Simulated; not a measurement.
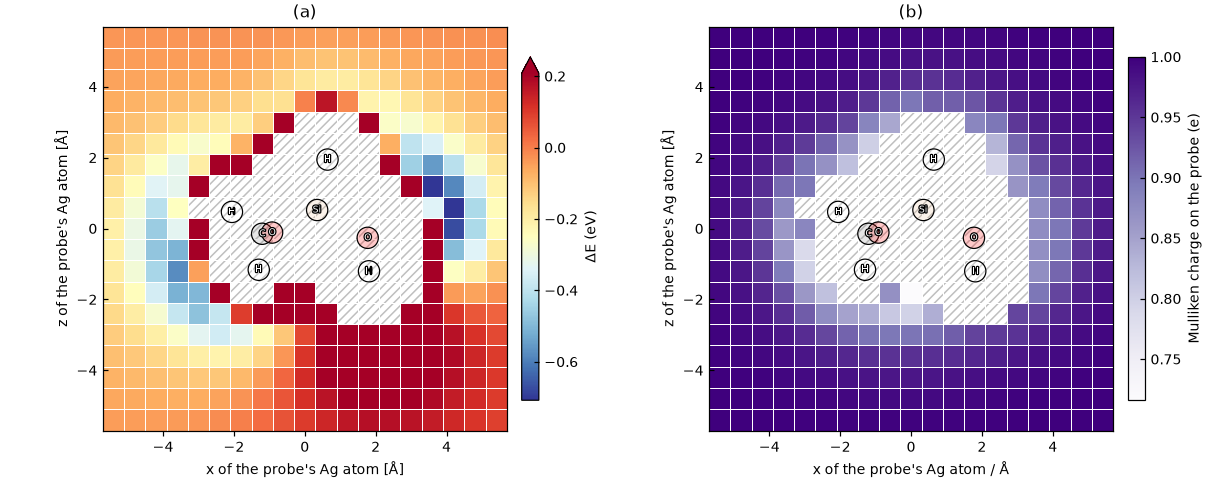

CH₄O₂Si (SMILES O[SiH]1CO1) with the probe Ag+. The probe is moved over the plane through the molecule's long axis and the normal of its main plane. Coordinates scanned: (1) x of the probe's Ag atom; (2) z of the probe's Ag atom. Nothing is relaxed (molecule and probe rigid). Grid: 19 × 19 points. At 74 points there is no value (left out of the scan, as a rule where atoms come close). Points are written as (first, second). All energies are given in eV relative to molecule and probe far apart, each relaxed in its own basis (no counterpoise correction). Level of theory: RHF/def2-SVP.

Panel (a) is the energy; panel (b) is the computed Mulliken charge on the probe, in e.

The picture shows one coloured cell a grid point, labelled circles for the molecule's atoms, projected on the plane, one colour for all values above the top of the scale, hatched blanks where no value was computed.

Question: How does the Mulliken charge on the probe vary over the map, and what is it at the lowest grid point?

Answer: Leaving out the highest fifth of the energies, it runs from 0.80 e at (−3.0 Å, −1.2 Å) [nearest 1 H at 2.00 Å] to 1.00 e at (−5.4 Å, −5.4 Å). At the lowest grid point, (4.2 Å, 0.6 Å) [nearest 1 O at 2.57 Å], it is 0.91 e.

Cost: a run of the calculation behind this (9 atoms in its input) took 5.8 min of wall time on one thread of AMD EPYC 9R45 (Zen 5). Command: `dft run input.yaml --threads 1 --pin off --max-ram 2560MiB --backend cpu --events-out ev --progress --plain --runs-dir out`. The host was shared, so the time is rough. The program was a development build.
